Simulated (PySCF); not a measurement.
C3H8N2Si

Input

```
{"job": {"kind": "nmr", "xc": "PBE0", "basis": "pcSseg-1"}, "charge": 0, "multiplicity": 1}
N      2.004365     0.796438    -0.509166
C      1.556941    -0.299338    -0.093248
C      0.267659    -0.370884     0.649938
C     -0.846741    -1.010708    -0.204105
Si    -1.676878     0.713959    -0.240745
N     -0.383564     0.908335     0.878591
H      2.883205     0.749994    -1.020277
H      2.038796    -1.278982    -0.238701
H      0.447137    -0.901795     1.595994
H     -1.372367    -1.803772     0.317869
H     -0.485739    -1.403946    -1.150136
H     -2.969321     0.859445     0.425765
H     -1.662116     1.348586    -1.560386
H      0.197945     1.692194     1.126440
```

Run with:

```sh
OMP_NUM_THREADS=1 python probes_run.py task.json out
```

Geometry: GFN2-xTB.

All numbers below come from PBE0/pcSseg-1, SCF density, gas phase, non-relativistic in PySCF 2.14.0.

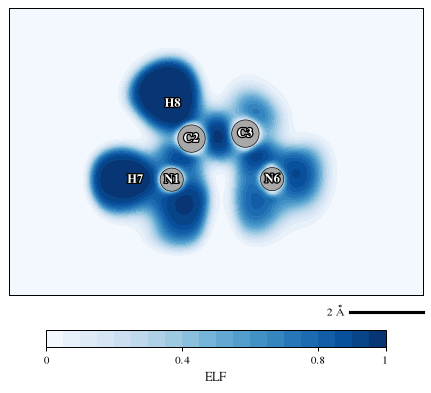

Figure 1. Electron localisation function on the plane of atoms N1, C2 and C3. Grey discs cover the atomic cores.

What does the map show?

Answer.
- The plane passes through N, C and H nuclei.
- C–N (1.25 Å): the ELF peaks at about 0.90 between the atoms: a short, multiple covalent bond.
- C–C (1.49 Å): the ELF peaks at about 0.95 between the atoms; a covalent bond.
- N–H (1.02 Å): the ELF climbs to about 1 towards the hydrogen, as it does in any bond to H; an ordinary covalent bond to hydrogen.
- C–N (1.45 Å): the ELF peaks at about 0.90 between the atoms; a covalent bond.
- The ELF also peaks beside N1, away from the bonds: lone-pair regions.

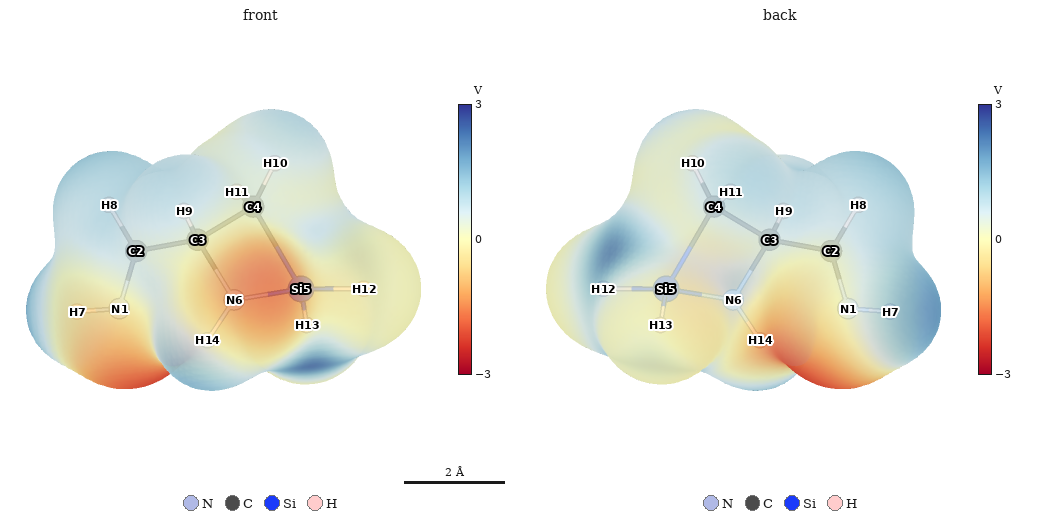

Figure 2. The electrostatic potential painted on the density surface at 0.004 e/bohr³, seen from the front and from behind; the colour scale runs from red (negative) to blue (positive).

Which sites attract a positive test charge, and which a negative one?

Answer. A positive charge is drawn to the negative regions and a negative charge to the positive ones. The most negative region (about −2.1 V) lies over N1, the most positive (about +2.2 V) over Si5. N1 is a likely acceptor of a hydrogen bond.

What dipole moment does the calculation give?

Answer. Its dipole moment is 1.76 D.

Cost: the PBE0/pcSseg-1 NMR shielding run behind this (14 atoms in its input) needed 39 s (wall time) on one thread of Arm Neoverse N1, with a peak memory of 0.71 GiB. The host was shared with other jobs, which can slow a run.
